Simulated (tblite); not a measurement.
## Frequency calculation, with input and output: C$_{4}$H$_{14}$BN$_{2}$O (charge −1)

C$_{4}$H$_{14}$BN$_{2}$O, charge −1, SMILES CN(C)[BH-](O)N(C)C, computed with GFN2-xTB harmonic vibrations, gas phase (tblite 0.8.0).

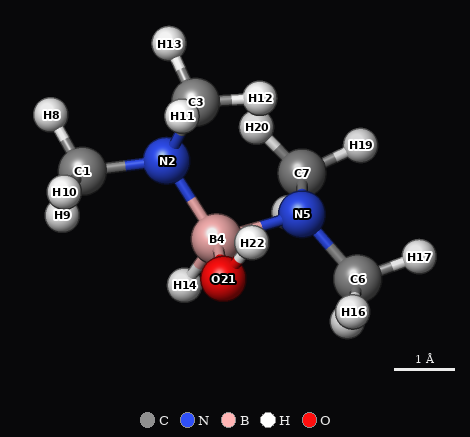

The structure (ball-and-stick view, seen at a tilt; atoms are numbered from 1 in the order of the input). Bond lengths as drawn: B–H 1.22 Å, B–N 1.57 Å, B–O 1.48 Å, C–H 1.09 to 1.11 Å, C–N 1.43 Å and H–O 0.96 Å.

Input file:
```
{"job": {"kind": "ir", "xc": "GFN2-xTB", "basis": "xTB"}, "charge": -1, "multiplicity": 1}
C      2.035428    -0.165502     1.625262
N      1.094217     0.111908     0.582637
C      1.749730     0.182044    -0.691202
B     -0.210757    -0.751839     0.604695
N     -1.213193    -0.062152    -0.389699
C     -2.436145    -0.789797    -0.567018
C     -1.482365     1.310386    -0.076096
H      2.805686     0.625550     1.673410
H      1.507864    -0.197819     2.577348
H      2.568537    -1.132624     1.500248
H      2.321826    -0.736632    -0.953498
H      0.993236     0.347332    -1.456110
H      2.471090     1.018871    -0.712344
H     -0.644337    -0.783295     1.743671
H     -3.119570    -0.721969     0.307726
H     -2.199587    -1.841304    -0.721354
H     -2.992715    -0.414155    -1.444260
H     -2.121663     1.435593     0.824616
H     -2.001122     1.807722    -0.914462
H     -0.535284     1.809603     0.111709
O      0.025344    -2.146619     0.162878
H      0.307637    -2.087126    -0.749610
```

The first line tells a small driver script what to run in tblite; the rest is the geometry in Å.

Launched with:
```bash
OMP_NUM_THREADS=1 python <driver script> task.json out
```

Log:
```
mode    cm-1     km/mol
  1      63.9      3.77
  2      81.8      0.25
  3     133.0      4.79
  4     174.6      2.49
  5     197.9      0.32
  6     238.6      0.30
  7     240.7      0.67
  8     250.9      4.14
  9     266.8      2.60
 10     292.6     11.62
 11     330.7     52.30
 12     344.3      6.73
 13     382.6     64.00
 14     431.0      2.24
 15     462.0     16.81
 16     509.5     12.64
 17     728.8     31.09
 18     774.2     95.09
 19     800.7    153.53
 20     982.9    207.97
 21     996.5     27.67
 22    1017.5     55.91
 23    1045.0      9.81
 24    1046.0     12.15
 25    1070.1    208.84
 26    1089.1      8.56
 27    1091.0      3.42
 28    1130.6    262.18
 29    1141.7     28.21
 30    1151.1     32.11
 31    1204.2    101.47
 32    1214.5     66.39
 33    1234.3     40.39
 34    1240.3      9.89
 35    1389.8     44.47
 36    1392.2     32.44
 37    1407.1      7.56
 38    1410.2     11.92
 39    1484.9      0.77
 40    1490.2      0.76
 41    1493.4      6.04
 42    1497.3      0.39
 43    1512.9      4.19
 44    1515.3      4.96
 45    1516.9     16.27
 46    1524.4     13.78
 47    2157.6    441.47
 48    2651.4    128.93
 49    2668.8     44.69
 50    2681.6    299.81
 51    2684.7    387.25
 52    2782.4     45.51
 53    2787.9     74.69
 54    2796.9    507.67
 55    2807.8    210.50
 56    2998.4     75.17
 57    3003.4     50.40
 58    3008.2     42.76
 59    3025.4     38.68
 60    3647.5     10.28
ZPE 482.667  H(298)-E 514.471  G(298)-E 391.125 kJ/mol  S 413.71 J/(mol K)
```

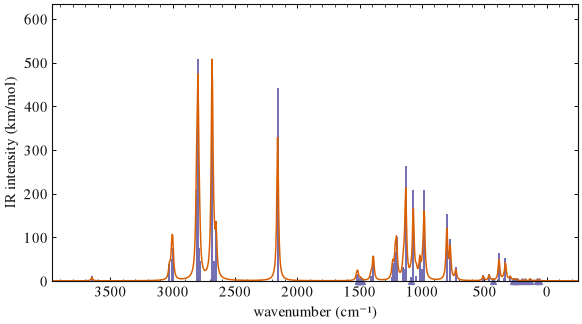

Harmonic infrared spectrum, unscaled: sticks (degenerate modes added up, dark ones marked on the axis) with a Lorentzian envelope of 16 cm⁻¹ full width, scaled to the tallest stick. 60 modes from 64 to 3648 cm⁻¹, none imaginary. The strongest line is at 2797 cm⁻¹ (508 km/mol).

Summary:

| quantity | value |
| --- | --- |
| outcome | converged |
| total energy | −737.0704 eV |
| zero-point energy | 115.3600 kcal/mol |
| hardware | 1 CPU thread, shared host |
| wall time | 0.66 s |
| peak memory | 0.49 GiB |

Hardware used: one thread of Arm Neoverse V2. The machine was shared with other jobs.
